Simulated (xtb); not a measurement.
# Run report: Si4AsH11, geometry relaxation (part 1 of 4)

- system: Si4AsH11
- method: GFN2-xTB (xtb 6.7.1)

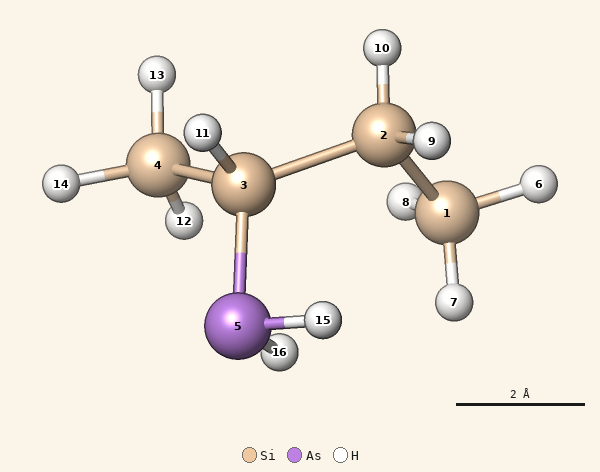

Fig. 1: The structure as given in the input (ball-and-stick view, seen at a tilt; atoms are numbered from 1 in the order of the input). Bond lengths as drawn: As–H 1.51 to 1.59 Å, As–Si 2.37 Å, H–Si 1.37 to 1.57 Å and Si–Si 2.27 to 2.36 Å.

### Results in brief

- outcome: converged
- electrons treated: 32
- total energy: −14.849383 hartree
- dispersion energy: −0.015669 hartree
- basis functions: 61
- HOMO: −9.53 eV
- LUMO: −5.87 eV
- dipole moment: 0.82 D
- hardware: 1 thread of Intel Xeon @ 2.50GHz (Skylake/Cascade Lake), 189 GiB of memory available, shared host
- wall time: 0.64 s
- peak memory: 0.071 GiB

Settings noted for this run: method = gfn2-xtb; task = optimise; x = {"opt_engine": "lbfgs"}; opt_level = normal; partner = base.

### The input (mol.xyz)
```
16

Si    -1.88041000     0.94354000     1.31871000
Si     0.26384000     1.46460000     0.80105000
Si     1.10024000    -0.08714000    -0.76799000
Si     1.22028000    -2.19374000     0.06503000
As     0.00422000     0.01790000    -2.87224000
H     -2.44986000     1.97280000     2.27883000
H     -2.78286000     0.97848000     0.20077000
H     -1.96465000    -0.29410000     1.95731000
H      0.38814000     2.84283000     0.20824000
H      1.14048000     1.55416000     1.85352000
H      2.56028000     0.32386000    -1.16052000
H     -0.08226000    -2.69708000     0.24020000
H      2.00126000    -2.26474000     1.33070000
H      1.99031000    -3.19240000    -0.87471000
H     -0.33630000     1.48621000    -2.75718000
H     -1.27977000    -0.45448000    -2.06688000
```

### File xcontrol
```
$chrg 0
$spin 0
$opt
   engine=lbfgs
$end
```

Launch command:
```bash
xtb mol.xyz --gfn 2 -o normal --input xcontrol -P 1 | tee mol.out
```

### Output
```
* xtb version 6.7.1
   ID    Z sym.   atoms
    1   14 Si     1-4
    2   33 As     5
    3    1 H      6-16

           -------------------------------------------------
          |                Calculation Setup                |
           -------------------------------------------------

          program call               : xtb mol.xyz --gfn 2 -o normal --input xcontrol -P 1
          coordinate file            : mol.xyz
          omp threads                :                     1

           -------------------------------------------------
          |                 G F N 2 - x T B                 |
           -------------------------------------------------

      * Hamiltonian:
        H0-scaling (s, p, d)           1.850000    2.230000    2.230000
        zeta-weighting                 0.500000
      * Dispersion:
        s8                             2.700000
        a1                             0.520000
        a2                             5.000000
        s9                             5.000000
      * Repulsion:
        kExp                           1.500000    1.000000
        rExp                           1.000000
      * Coulomb:
        alpha                          2.000000
        third order                    shell-resolved
        anisotropic                    true
        a3                             3.000000
        a5                             4.000000
        cn-shift                       1.200000
        cn-exp                         4.000000
        max-rad                        5.000000

          ...................................................
          :                      SETUP                      :
          :.................................................:
          :  # basis functions                  61          :
          :  # atomic orbitals                  56          :
          :  # shells                           26          :
          :  # electrons                        32          :
          :  max. iterations                   250          :
          :  Hamiltonian                  GFN2-xTB          :
          :  restarted?                      false          :
          :  GBSA solvation                  false          :
          :  PC potential                    false          :
          :  electronic temp.          300.0000000     K    :
          :  accuracy                    1.0000000          :
          :  -> integral cutoff          0.2500000E+02      :
          :  -> integral neglect         0.1000000E-07      :
          :  -> SCF convergence          0.1000000E-05 Eh   :
          :  -> wf. convergence          0.1000000E-03 e    :
          :  Broyden damping             0.4000000          :
          :  net charge                          0          :
          :  unpaired electrons                  0          :
          ...................................................

 iter      E             dE          RMSdq      gap      omega  full diag
   1    -14.7303652 -0.147304E+02  0.105E+01    3.01       0.0  T
   2    -14.9198200 -0.189455E+00  0.447E+00    3.16       1.0  T
   3    -14.9509571 -0.311371E-01  0.208E+00    3.47       1.0  T
   4    -14.9524547 -0.149764E-02  0.112E+00    3.52       1.0  T
   5    -14.9549103 -0.245561E-02  0.528E-01    3.50       1.0  T
   6    -14.9553256 -0.415330E-03  0.293E-01    3.51       1.0  T
   7    -14.9553951 -0.694089E-04  0.170E-01    3.51       1.0  T
   8    -14.9554026 -0.750866E-05  0.563E-02    3.51       1.0  T
   9    -14.9554065 -0.392636E-05  0.319E-02    3.51       1.0  T
  10    -14.9554072 -0.730897E-06  0.160E-02    3.51       1.6  T
  11    -14.9554072  0.303489E-07  0.931E-03    3.51       2.7  T
  12    -14.9554074 -0.168149E-06  0.408E-03    3.51       6.1  T
  13    -14.9554074 -0.758017E-08  0.198E-03    3.51      12.6  T
  14    -14.9554074 -0.382282E-08  0.115E-03    3.51      21.8  T
  15    -14.9554074 -0.143027E-08  0.349E-04    3.51      71.5  T
  16    -14.9554074 -0.223263E-09  0.123E-04    3.51     203.9  T

   *** convergence criteria satisfied after 16 iterations ***

         #    Occupation            Energy/Eh            Energy/eV
      -------------------------------------------------------------
         1        2.0000           -0.7898441             -21.4928
       ...           ...                  ...                  ...
        10        2.0000           -0.4284917             -11.6599
        11        2.0000           -0.4227463             -11.5035
        12        2.0000           -0.4137724             -11.2593
        13        2.0000           -0.4030522             -10.9676
        14        2.0000           -0.3819407             -10.3931
        15        2.0000           -0.3587078              -9.7609
        16        2.0000           -0.3494993              -9.5104 (HOMO)
        17                         -0.2205266              -6.0008 (LUMO)
        18                         -0.2177858              -5.9263
        19                         -0.2150131              -5.8508
        20                         -0.2065346              -5.6201
        21                         -0.1905126              -5.1841
       ...                                ...                  ...
        56                          1.4146195              38.4938
      -------------------------------------------------------------
                  HL-Gap            0.1289727 Eh            3.5095 eV
             Fermi-level           -0.2850130 Eh           -7.7556 eV

 SCC (total)                   0 d,  0 h,  0 min,  0.043 sec
 SCC setup                      ...        0 min,  0.000 sec (  0.474%)
 Dispersion                     ...        0 min,  0.000 sec (  0.310%)
 classical contributions        ...        0 min,  0.000 sec (  0.117%)
 integral evaluation            ...        0 min,  0.006 sec ( 13.962%)
 iterations                     ...        0 min,  0.024 sec ( 56.274%)
 molecular gradient             ...        0 min,  0.012 sec ( 28.117%)
 printout                       ...        0 min,  0.000 sec (  0.661%)

         :::::::::::::::::::::::::::::::::::::::::::::::::::::
         ::                     SUMMARY                     ::
         :::::::::::::::::::::::::::::::::::::::::::::::::::::
         :: total energy             -14.830275473717 Eh    ::
         :: gradient norm              0.116336860190 Eh/a0 ::
         :: HOMO-LUMO gap              3.509526959516 eV    ::
         ::.................................................::
         :: SCC energy               -14.955324436928 Eh    ::
         :: -> isotropic ES            0.030403500355 Eh    ::
         :: -> anisotropic ES          0.000888544194 Eh    ::
         :: -> anisotropic XC          0.009169828385 Eh    ::
         :: -> dispersion             -0.015845138106 Eh    ::
         :: repulsion energy           0.125048963211 Eh    ::
         :: add. restraining           0.000000000000 Eh    ::
         :: total charge              -0.000000000000 e     ::
         :::::::::::::::::::::::::::::::::::::::::::::::::::::

      -----------------------------------------------------------
     |                       L-ANC optimizer                     |
      -----------------------------------------------------------
          low memory version by Sebastian Ehlert

          ...................................................
          :                      SETUP                      :
          :.................................................:
          :   energy convergence        0.5000000E-05 Eh    :
          :   grad. convergence         0.1000000E-02 Eh/a0 :
          :   optimization log               true           :
          :   writing optlog all                1     steps :
          :   Hessian reset                    20     steps :
          :   maximium step len.        1.0000000     a0    :
          :   LBFGS images                     20           :
          ...................................................
 * calculating model hessian...
Using Lindh-Hessian (1995)
 Shifting diagonal of input Hessian by    1.0309675699099899E-002
 Lowest  eigenvalues of input Hessian
    0.010000    0.010030    0.010077    0.010148    0.010188    0.000000
    0.000000    0.000000    0.000000    0.000000    0.000000    0.010436
    0.010545    0.010646    0.011041    0.011714    0.011791    0.012093
 Highest eigenvalues
    0.434765    0.454767    0.560929    0.679156    0.731529    0.735199

........................................................................
.............................. CYCLE    1 ..............................
........................................................................

 iter      E             dE          RMSdq      gap      omega  full diag
   1    -14.9571841 -0.149572E+02  0.917E-01    3.65       0.0  T
   2    -14.9573997 -0.215565E-03  0.584E-01    3.67       1.0  T
   3    -14.9571119  0.287839E-03  0.314E-01    3.67       1.0  T
   4    -14.9574892 -0.377323E-03  0.127E-01    3.67       1.0  T
   5    -14.9574968 -0.764977E-05  0.554E-02    3.68       1.0  T
   6    -14.9574996 -0.279351E-05  0.271E-02    3.68       1.0  T
   7    -14.9575000 -0.411044E-06  0.139E-02    3.68       1.8  T
   8    -14.9575002 -0.210714E-06  0.840E-03    3.68       3.0  T
   9    -14.9575003 -0.413207E-07  0.516E-03    3.68       4.8  T
  10    -14.9575003 -0.122264E-07  0.196E-03    3.68      12.8  T
  11    -14.9575003 -0.278137E-08  0.124E-03    3.68      20.2  T
  12    -14.9575003 -0.859920E-09  0.595E-04    3.68      42.0  T
  13    -14.9575003 -0.232680E-09  0.214E-04    3.68     116.8  T
     SCC iter.                  ...        0 min,  0.019 sec
     gradient                   ...        0 min,  0.012 sec
 * total energy  :   -14.8471845 Eh     change       -0.1690902E-01 Eh
   gradient norm :     0.0354743 Eh/a0  converged?    E=F G=F D=F
   step length   :     0.4001107 a0

........................................................................
.............................. CYCLE    2 ..............................
........................................................................

 iter      E             dE          RMSdq      gap      omega  full diag
   1    -14.9627329 -0.149627E+02  0.670E-01    3.59       0.0  T
   2    -14.9628470 -0.114093E-03  0.439E-01    3.56       1.0  T
   3    -14.9628440  0.301320E-05  0.237E-01    3.58       1.0  T
   4    -14.9628652 -0.212594E-04  0.105E-01    3.57       1.0  T
   5    -14.9628809 -0.156759E-04  0.594E-02    3.57       1.0  T
   6    -14.9628863 -0.543980E-05  0.258E-02    3.57       1.0  T
   7    -14.9628862  0.832292E-07  0.175E-02    3.57       1.4  T
   8    -14.9628866 -0.384317E-06  0.104E-02    3.57       2.4  T
   9    -14.9628867 -0.767278E-07  0.528E-03    3.57       4.7  T
  10    -14.9628867 -0.111072E-07  0.256E-03    3.57       9.8  T
  11    -14.9628867 -0.399550E-08  0.105E-03    3.57      23.7  T
  12    -14.9628867 -0.822871E-09  0.412E-04    3.57      60.7  T
  13    -14.9628867 -0.819487E-10  0.231E-04    3.57     108.2  T
     SCC iter.                  ...        0 min,  0.018 sec
     gradient                   ...        0 min,  0.013 sec
 * total energy  :   -14.8486129 Eh     change       -0.1428399E-02 Eh
   gradient norm :     0.0175939 Eh/a0  converged?    E=F G=F D=F
   step length   :     0.2851464 a0

........................................................................
.............................. CYCLE    3 ..............................
........................................................................

 iter      E             dE          RMSdq      gap      omega  full diag
   1    -14.9622652 -0.149623E+02  0.439E-01    3.66       0.0  T
   2    -14.9622994 -0.342445E-04  0.260E-01    3.67       1.0  T
   3    -14.9623045 -0.505053E-05  0.131E-01    3.67       1.0  T
   4    -14.9623092 -0.468654E-05  0.668E-02    3.67       1.0  T
   5    -14.9623108 -0.168138E-05  0.141E-02    3.67       1.8  T
   6    -14.9623109 -0.427557E-07  0.100E-02    3.67       2.5  T
   7    -14.9623109 -0.189524E-07  0.750E-03    3.67       3.3  T
   8    -14.9623110 -0.484057E-07  0.444E-03    3.67       5.6  T
   9    -14.9623110 -0.155796E-07  0.211E-03    3.67      11.9  T
  10    -14.9623110 -0.260724E-08  0.987E-04    3.67      25.3  T
  11    -14.9623110 -0.204530E-09  0.548E-04    3.67      45.6  T
     SCC iter.                  ...        0 min,  0.025 sec
     gradient                   ...        0 min,  0.013 sec
 * total energy  :   -14.8492472 Eh     change       -0.6342896E-03 Eh
   gradient norm :     0.0045496 Eh/a0  converged?    E=F G=F D=F
   step length   :     0.1942451 a0

........................................................................
.............................. CYCLE    4 ..............................
........................................................................

 iter      E             dE          RMSdq      gap      omega  full diag
   1    -14.9614026 -0.149614E+02  0.288E-01    3.68       0.0  T
   2    -14.9614112 -0.862615E-05  0.180E-01    3.67       1.0  T
   3    -14.9614079  0.331860E-05  0.653E-02    3.68       1.0  T
   4    -14.9614139 -0.601817E-05  0.319E-02    3.67       1.0  T
   5    -14.9614153 -0.135085E-05  0.224E-02    3.67       1.1  T
   6    -14.9614157 -0.410105E-06  0.114E-02    3.67       2.2  T
   7    -14.9614157 -0.248520E-07  0.877E-03    3.67       2.8  T
   8    -14.9614158 -0.406276E-07  0.442E-03    3.67       5.7  T
   9    -14.9614158 -0.237262E-07  0.232E-03    3.67      10.8  T
  10    -14.9614158 -0.276984E-08  0.116E-03    3.67      21.6  T
  11    -14.9614158 -0.155052E-08  0.597E-04    3.67      41.9  T
  12    -14.9614158 -0.240734E-09  0.127E-04    3.67     196.3  T
     SCC iter.                  ...        0 min,  0.018 sec
     gradient                   ...        0 min,  0.012 sec
 * total energy  :   -14.8492605 Eh     change       -0.1327970E-04 Eh
   gradient norm :     0.0059490 Eh/a0  converged?    E=F G=F D=F
   step length   :     0.1137974 a0

........................................................................
.............................. CYCLE    5 ..............................
........................................................................
```
